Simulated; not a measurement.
## Geometry relaxation of C$_{6}$H$_{8}$

- system: C$_{6}$H$_{8}$
- method: HF/3-21G, RHF

The geometry comes from this level: PBE0-D4/def2-TZVP. Figures and captions count atoms from 1; the log counts them from 0 in places.

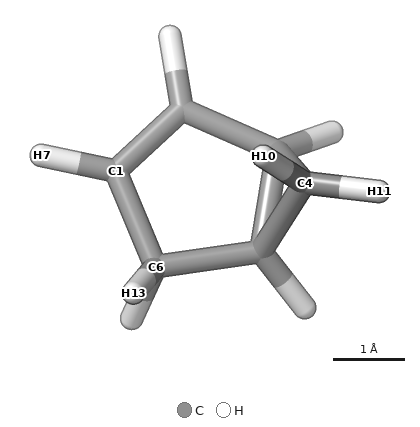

**Figure 1.** The structure as given in the input (stick view, seen at a tilt; atoms are numbered from 1 in the order of the input). Bond lengths as drawn: C–C 1.33 to 1.52 Å and C–H 1.08 to 1.10 Å.

## Results in brief

- outcome: converged
- total energy: −230.515547 hartree
- basis functions: 70
- largest force: 0.002 eV/Å
- SCF solution under orbital rotations: stable
- HOMO: −8.97 eV
- LUMO: 5.13 eV
- dipole moment: 0.19 D
- hardware: 1 thread of Arm Neoverse V2, 24 GiB of memory available, shared host
- wall time: 8.1 s
- peak memory: 0.13 GiB

## The input
```yaml
crystal:
  periodic: [false, false, false]
  atoms:
    - {symbol: C, position_ang: [0.120480, 1.147010, 0.986880]}
    - {symbol: C, position_ang: [-0.555550, 1.319690, -0.146750]}
    - {symbol: C, position_ang: [-0.776700, 0.035530, -0.854220]}
    - {symbol: C, position_ang: [0.483690, -0.659070, -1.297280]}
    - {symbol: C, position_ang: [-0.123560, -1.009730, 0.023300]}
    - {symbol: C, position_ang: [0.399670, -0.305620, 1.261530]}
    - {symbol: H, position_ang: [0.456960, 1.944230, 1.639040]}
    - {symbol: H, position_ang: [-0.876720, 2.276000, -0.542520]}
    - {symbol: H, position_ang: [-1.698580, -0.149480, -1.392340]}
    - {symbol: H, position_ang: [1.394370, -0.070430, -1.313020]}
    - {symbol: H, position_ang: [0.399820, -1.397260, -2.086150]}
    - {symbol: H, position_ang: [-0.567490, -1.991530, 0.126500]}
    - {symbol: H, position_ang: [1.465700, -0.496140, 1.430170]}
    - {symbol: H, position_ang: [-0.122090, -0.643190, 2.164830]}
basis:
  gaussian:
    orbitals: 3-21G.json
total_charge: 0
output: {orbitals: {seedname: orbitals}}
relax:
  f_tol: 0.002
hamiltonian:
  xc: hf
```

Command:
```bash
dft run job.yaml --threads 1 --pin off --max-ram 3480MiB --events-out events.jsonl --progress --plain --runs-dir runs
```

## Output
```
The last accepted step is kept in runs//last_step.txt (removed where the run ends without a failure and the disk answers)
Functional definition: HF
  name "HF"
  exchange = exact_x
  correlation = 0
1008 factors; integrals over basis functions are off by at most 4.8e-4 eV
mean field evaluation 1: about -6270.1643 eV, gradient 2.6e1 eV
mean field evaluation 2: about -6270.5710 eV, gradient 2.6e1 eV
mean field evaluation 4: about -6272.5766 eV, gradient 2.6e0 eV
mean field evaluation 8: about -6272.5955 eV, gradient 3.6e-4 eV
mean field -6272.59549194 eV, -230.5136326110 hartree, gradient 2.4e-5 eV, S^2 0.000000; 0 other end points of the search recorded, 0 dependent functions left out
the calculation of the forces begins
reference -6272.59549194 eV, -230.5136326110 hartree; 22, 22 occupied and 48, 48 virtual orbitals, 1008 factors
relax step   1: F+E_penalty+E_count = -6272.59549194 eV  Δ(F+E_penalty+E_count) = +0.000e0 eV  max|allowed force component| = 1.041e0 eV/Å  Δτ_max = 0.0000 Å  (34 SCF iters, accepted)
these checks for a lower state are left out or cut short: starts, cluster_reference, orbital_swaps, neighbouring_geometries, increment
1008 factors; integrals over basis functions are off by at most 4.9e-4 eV
mean field evaluation 16: about -6272.6402 eV, gradient 5.2e-3 eV
mean field -6272.64023929 eV, -230.5152770455 hartree, gradient 6.5e-5 eV, S^2 0.000000; 0 other end points of the search recorded, 0 dependent functions left out
the calculation of the forces begins
reference -6272.64023929 eV, -230.5152770455 hartree; 22, 22 occupied and 48, 48 virtual orbitals, 1008 factors
relax step   2: F+E_penalty+E_count = -6272.64023929 eV  Δ(F+E_penalty+E_count) = -4.475e-2 eV  max|allowed force component| = 3.891e-1 eV/Å  Δτ_max = 0.0260 Å  (32 SCF iters, accepted)
these checks for a lower state are left out or cut short: starts, cluster_reference, orbital_swaps, neighbouring_geometries, increment
1008 factors; integrals over basis functions are off by at most 4.9e-4 eV
mean field -6272.64566290 eV, -230.5154763595 hartree, gradient 6.5e-5 eV, S^2 0.000000; 0 other end points of the search recorded, 0 dependent functions left out
the calculation of the forces begins
reference -6272.64566290 eV, -230.5154763595 hartree; 22, 22 occupied and 48, 48 virtual orbitals, 1008 factors
relax step   3: F+E_penalty+E_count = -6272.64566290 eV  Δ(F+E_penalty+E_count) = -5.424e-3 eV  max|allowed force component| = 1.681e-1 eV/Å  Δτ_max = 0.0204 Å  (32 SCF iters, accepted)
these checks for a lower state are left out or cut short: starts, cluster_reference, orbital_swaps, neighbouring_geometries, increment
1008 factors; integrals over basis functions are off by at most 4.9e-4 eV
mean field evaluation 32: about -6272.6463 eV, gradient 6.6e-5 eV
mean field -6272.64628348 eV, -230.5154991656 hartree, gradient 6.6e-5 eV, S^2 0.000000; 0 other end points of the search recorded, 0 dependent functions left out
the calculation of the forces begins
reference -6272.64628348 eV, -230.5154991656 hartree; 22, 22 occupied and 48, 48 virtual orbitals, 1008 factors
relax step   4: F+E_penalty+E_count = -6272.64628348 eV  Δ(F+E_penalty+E_count) = -6.206e-4 eV  max|allowed force component| = 1.302e-1 eV/Å  Δτ_max = 0.0265 Å  (33 SCF iters, accepted)
these checks for a lower state are left out or cut short: starts, cluster_reference, orbital_swaps, neighbouring_geometries, increment
1008 factors; integrals over basis functions are off by at most 4.9e-4 eV
mean field -6272.64754424 eV, -230.5155454975 hartree, gradient 6.5e-5 eV, S^2 0.000000; 0 other end points of the search recorded, 0 dependent functions left out
the calculation of the forces begins
reference -6272.64754424 eV, -230.5155454975 hartree; 22, 22 occupied and 48, 48 virtual orbitals, 1008 factors
relax step   5: F+E_penalty+E_count = -6272.64754424 eV  Δ(F+E_penalty+E_count) = -1.261e-3 eV  max|allowed force component| = 1.341e-2 eV/Å  Δτ_max = 0.0127 Å  (34 SCF iters, accepted)
these checks for a lower state are left out or cut short: starts, cluster_reference, orbital_swaps, neighbouring_geometries, increment
1008 factors; integrals over basis functions are off by at most 4.9e-4 eV
mean field -6272.64756627 eV, -230.5155463072 hartree, gradient 6.5e-5 eV, S^2 0.000000; 0 other end points of the search recorded, 0 dependent functions left out
the calculation of the forces begins
reference -6272.64756627 eV, -230.5155463072 hartree; 22, 22 occupied and 48, 48 virtual orbitals, 1008 factors
relax step   6: F+E_penalty+E_count = -6272.64756627 eV  Δ(F+E_penalty+E_count) = -2.203e-5 eV  max|allowed force component| = 5.431e-3 eV/Å  Δτ_max = 0.0010 Å  (33 SCF iters, accepted)
these checks for a lower state are left out or cut short: starts, cluster_reference, orbital_swaps, neighbouring_geometries, increment
1008 factors; integrals over basis functions are off by at most 4.9e-4 eV
mean field -6272.64757334 eV, -230.5155465671 hartree, gradient 6.5e-5 eV, S^2 0.000000; 0 other end points of the search recorded, 0 dependent functions left out
the calculation of the forces begins
reference -6272.64757334 eV, -230.5155465671 hartree; 22, 22 occupied and 48, 48 virtual orbitals, 1008 factors
relax step   7: F+E_penalty+E_count = -6272.64757334 eV  Δ(F+E_penalty+E_count) = -7.071e-6 eV  max|allowed force component| = 1.635e-3 eV/Å  Δτ_max = 0.0011 Å  (33 SCF iters, accepted)
1008 factors; integrals over basis functions are off by at most 4.9e-4 eV
mean field evaluation 64: about -6272.6301 eV, gradient 2.5e0 eV
```

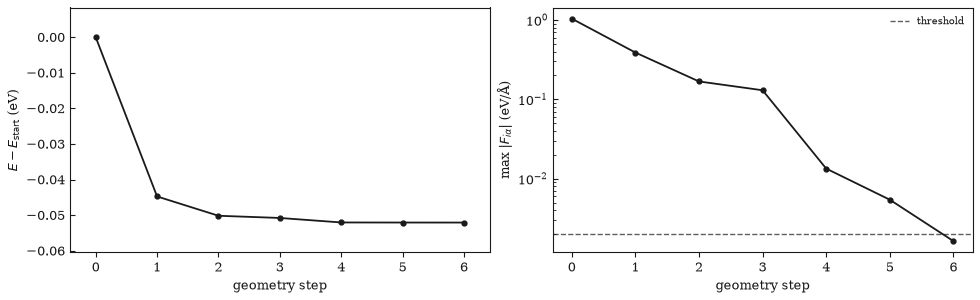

**Figure 2.** Progress of the relaxation, step by step (the first geometry is step 0 here and step 1 in the log).

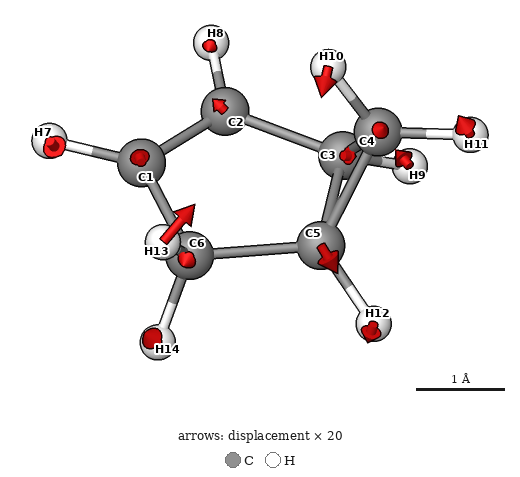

**Figure 3.** The starting structure with the displacements as red arrows, magnified 20 times (ball-and-stick view, seen at a tilt). The two geometries are laid on each other by the best rigid fit. After 6 geometry steps the energy has fallen by 0.052 eV. The largest force component goes from 1 to 0.0016 eV/Å. H13 moves most after the best rigid fit: 0.029 Å. Largest moves by element: H 0.029 Å, C 0.021 Å. Among the contacts that change: C1–C6 1.504 → 1.527 Å, C4–C5 1.495 → 1.513 Å, C3–C4 1.506 → 1.522 Å, C5–C6 1.517 → 1.533 Å. (Atoms are counted from 1 in the order of the input.)

```
mean field -6272.64757334 eV, -230.5155465671 hartree, gradient 6.5e-5 eV, S^2 0.000000; 1 other end points of the search recorded, 0 dependent functions left out
the calculation of the forces begins
reference -6272.64757334 eV, -230.5155465671 hartree; 22, 22 occupied and 48, 48 virtual orbitals, 1008 factors
Total energy: -6272.64757334 eV, -230.5155465671 hartree
Atom 0 at     0.114121     1.158856     0.983470 Å, force    -0.000049    -0.000068    -0.000082 eV/Å
Atom 1 at    -0.549236     1.328418    -0.145654 Å, force    -0.000146     0.000166     0.000537 eV/Å
Atom 2 at    -0.785857     0.033924    -0.860458 Å, force     0.001298    -0.000328     0.001118 eV/Å
Atom 3 at     0.492951    -0.663757    -1.301126 Å, force     0.000619    -0.001406    -0.001299 eV/Å
Atom 4 at    -0.138240    -1.023981     0.025817 Å, force    -0.001518    -0.000373    -0.001635 eV/Å
Atom 5 at     0.407362    -0.312506     1.269065 Å, force    -0.000630    -0.000119    -0.000776 eV/Å
Atom 6 at     0.436449     1.942212     1.638426 Å, force     0.000208     0.000879     0.000392 eV/Å
Atom 7 at    -0.872714     2.270675    -0.537297 Å, force    -0.000178     0.000620    -0.000186 eV/Å
Atom 8 at    -1.699395    -0.134515    -1.392201 Å, force     0.000047    -0.000201     0.000335 eV/Å
Atom 9 at     1.394008    -0.082986    -1.298226 Å, force    -0.000553     0.000273     0.000583 eV/Å
Atom 10 at     0.415490    -1.390166    -2.087574 Å, force     0.000229     0.000128     0.000053 eV/Å
Atom 11 at    -0.579137    -1.993011     0.136273 Å, force     0.000444     0.000455     0.000260 eV/Å
Atom 12 at     1.468927    -0.491834     1.401524 Å, force     0.000956     0.000096    -0.000517 eV/Å
Atom 13 at    -0.104729    -0.641321     2.167930 Å, force    -0.000728    -0.000122     0.001216 eV/Å
Dipole moment:    -0.001193    -0.038729     0.001183 e Å
```

## Trajectory as extended XYZ (Å, eV, eV/Å), 7 frames, from step=1 to step=7
```
14
Properties=species:S:1:pos:R:3:forces:R:3 step=1 energy=-6272.59549
C     0.1205    1.1470    0.9869   -0.3061   1.0220  -0.3671
C    -0.5555    1.3197   -0.1467    0.3426   0.7729   0.4701
C    -0.7767    0.0355   -0.8542   -1.0406  -0.1383  -0.5870
C     0.4837   -0.6591   -1.2973    0.9687   0.0579  -0.7042
C    -0.1236   -1.0097    0.0233   -0.4737  -1.0398   0.2500
C     0.3997   -0.3056    1.2615    0.5669  -0.5766   0.8880
H     0.4570    1.9442    1.6390   -0.1749  -0.3776  -0.2627
H    -0.8767    2.2760   -0.5425    0.1299  -0.4507   0.1945
H    -1.6986   -0.1495   -1.3923    0.3654   0.1217   0.2821
H     1.3944   -0.0704   -1.3130   -0.3613  -0.2660  -0.0036
H     0.3998   -1.3973   -2.0861    0.0367   0.2699   0.2765
H    -0.5675   -1.9915    0.1265    0.1800   0.4099   0.0277
H     1.4657   -0.4961    1.4302   -0.3196   0.0801  -0.1533
H    -0.1221   -0.6432    2.1648    0.0858   0.1145  -0.3108
14
Properties=species:S:1:pos:R:3:forces:R:3 step=2 energy=-6272.64024
C     0.1160    1.1535    0.9830   -0.0624   0.3886  -0.1388
C    -0.5428    1.3266   -0.1517   -0.0159   0.2007   0.2785
C    -0.7824    0.0345   -0.8569   -0.2797  -0.0255  -0.2388
C     0.4886   -0.6610   -1.2987    0.3331  -0.0568  -0.3214
C    -0.1316   -1.0186    0.0249   -0.1509  -0.3001   0.0873
C     0.4069   -0.3092    1.2636    0.1573  -0.2454   0.3891
H     0.4311    1.9418    1.6403   -0.0050  -0.0979  -0.0571
H    -0.8703    2.2728   -0.5380    0.0457  -0.1054   0.0160
H    -1.7012   -0.1414   -1.3835    0.0996   0.0510   0.0521
H     1.3939   -0.0813   -1.3064   -0.1051  -0.0463   0.0179
H     0.4094   -1.3904   -2.0851    0.0020   0.0460   0.0579
H    -0.5754   -1.9896    0.1338    0.0542   0.0946   0.0112
H     1.4690   -0.4947    1.4131   -0.1065   0.0454  -0.0676
H    -0.1113   -0.6430    2.1615    0.0334   0.0511  -0.0863
14
Properties=species:S:1:pos:R:3:forces:R:3 step=3 energy=-6272.64566
C     0.1168    1.1585    0.9819   -0.0711  -0.0303   0.0313
C    -0.5591    1.3274   -0.1394    0.1681  -0.0496  -0.1332
C    -0.7859    0.0342   -0.8634   -0.0341   0.0136   0.1331
C     0.4942   -0.6632   -1.3008   -0.0187   0.0278   0.0279
C    -0.1393   -1.0233    0.0254    0.0354   0.0226  -0.0118
C     0.4058   -0.3126    1.2703    0.0184   0.0015  -0.0563
H     0.4464    1.9439    1.6291    0.0012   0.0185   0.0458
H    -0.8759    2.2706   -0.5301   -0.0520   0.0432  -0.0195
H    -1.6978   -0.1367   -1.3944   -0.0411  -0.0124  -0.0326
H     1.3945   -0.0834   -1.2999    0.0370   0.0357   0.0281
H     0.4210   -1.3898   -2.0865   -0.0320  -0.0203  -0.0200
H    -0.5797   -1.9913    0.1349   -0.0182  -0.0454   0.0043
H     1.4662   -0.4948    1.4038    0.0225  -0.0052  -0.0005
H    -0.1072   -0.6394    2.1690   -0.0153   0.0002   0.0034
14
Properties=species:S:1:pos:R:3:forces:R:3 step=4 energy=-6272.64628
C     0.1102    1.1601    0.9851    0.1234  -0.0483   0.1254
C    -0.5444    1.3293   -0.1468   -0.1302   0.0371  -0.0846
C    -0.7857    0.0330   -0.8570    0.0302   0.0053  -0.0657
C     0.4923   -0.6634   -1.3017   -0.0206  -0.0373  -0.0264
C    -0.1373   -1.0254    0.0263    0.0158   0.0398  -0.0119
C     0.4081   -0.3136    1.2691   -0.0377   0.0596   0.0542
H     0.4272    1.9414    1.6472    0.0009  -0.0233  -0.0520
H    -0.8628    2.2716   -0.5453   -0.0001  -0.0334   0.0308
H    -1.7004   -0.1378   -1.3866    0.0099   0.0254   0.0015
H     1.3948   -0.0846   -1.3016   -0.0116   0.0059   0.0061
H     0.4097   -1.3878   -2.0900    0.0180  -0.0018   0.0168
H    -0.5774   -1.9947    0.1337   -0.0067  -0.0077   0.0193
H     1.4718   -0.4881    1.3985   -0.0449  -0.0020   0.0222
H    -0.1061   -0.6399    2.1692    0.0535  -0.0196  -0.0357
14
Properties=species:S:1:pos:R:3:forces:R:3 step=5 energy=-6272.64754
C     0.1140    1.1590    0.9837    0.0006  -0.0059   0.0023
C    -0.5494    1.3287   -0.1455    0.0036  -0.0024  -0.0005
C    -0.7856    0.0341   -0.8605   -0.0033   0.0012   0.0073
C     0.4930   -0.6635   -1.3013    0.0042  -0.0103  -0.0100
C    -0.1381   -1.0237    0.0258    0.0078  -0.0013  -0.0046
C     0.4072   -0.3127    1.2694   -0.0054   0.0134  -0.0025
H     0.4368    1.9422    1.6389   -0.0026   0.0001  -0.0030
H    -0.8727    2.2710   -0.5373    0.0001  -0.0005   0.0012
H    -1.6993   -0.1359   -1.3914   -0.0018   0.0070  -0.0031
H     1.3946   -0.0837   -1.3001   -0.0013   0.0075   0.0090
H     0.4151   -1.3901   -2.0875   -0.0027  -0.0008   0.0015
H    -0.5789   -1.9927    0.1353   -0.0019  -0.0044   0.0052
H     1.4689   -0.4915    1.4022   -0.0027  -0.0030   0.0010
H    -0.1057   -0.6412    2.1681    0.0056  -0.0005  -0.0041
14
Properties=species:S:1:pos:R:3:forces:R:3 step=6 energy=-6272.64757
C     0.1141    1.1590    0.9836    0.0006  -0.0043   0.0004
C    -0.5493    1.3286   -0.1455    0.0020  -0.0026  -0.0015
C    -0.7857    0.0340   -0.8604   -0.0019  -0.0002   0.0035
C     0.4929   -0.6636   -1.3012    0.0035  -0.0054  -0.0054
C    -0.1381   -1.0239    0.0258    0.0015   0.0010  -0.0035
C     0.4073   -0.3126    1.2692   -0.0019   0.0049  -0.0015
H     0.4367    1.9422    1.6385   -0.0010   0.0013   0.0003
H    -0.8727    2.2708   -0.5372   -0.0007   0.0011  -0.0004
H    -1.6993   -0.1352   -1.3918   -0.0014   0.0031  -0.0012
H     1.3942   -0.0833   -1.2993   -0.0007   0.0036   0.0052
H     0.4153   -1.3902   -2.0875   -0.0018   0.0001   0.0003
H    -0.5790   -1.9929    0.1358   -0.0003  -0.0011   0.0029
H     1.4688   -0.4917    1.4020    0.0012  -0.0012   0.0002
H    -0.1053   -0.6413    2.1679    0.0008  -0.0005   0.0007
14
Properties=species:S:1:pos:R:3:forces:R:3 step=7 energy=-6272.64757
C     0.1141    1.1589    0.9835    0.0000  -0.0001  -0.0001
C    -0.5492    1.3284   -0.1457   -0.0001   0.0002   0.0005
C    -0.7859    0.0339   -0.8605    0.0013  -0.0003   0.0011
C     0.4930   -0.6638   -1.3011    0.0006  -0.0014  -0.0013
C    -0.1382   -1.0240    0.0258   -0.0015  -0.0004  -0.0016
C     0.4074   -0.3125    1.2691   -0.0006  -0.0001  -0.0008
H     0.4364    1.9422    1.6384    0.0002   0.0009   0.0004
H    -0.8727    2.2707   -0.5373   -0.0002   0.0006  -0.0002
H    -1.6994   -0.1345   -1.3922    0.0000  -0.0002   0.0003
H     1.3940   -0.0830   -1.2982   -0.0006   0.0003   0.0006
H     0.4155   -1.3902   -2.0876    0.0002   0.0001   0.0001
H    -0.5791   -1.9930    0.1363    0.0004   0.0005   0.0003
H     1.4689   -0.4918    1.4015    0.0010   0.0001  -0.0005
H    -0.1047   -0.6413    2.1679   -0.0007  -0.0001   0.0012
```

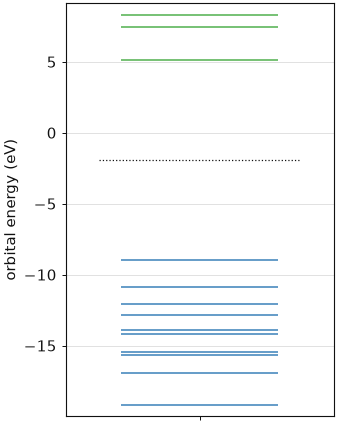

**Figure 4.** Orbital energies near the frontier; the dotted line parts filled from empty levels, and levels within 0.02 eV of each other stand side by side. Highest filled −8.97 eV, lowest empty 5.13 eV, 14.10 eV apart.
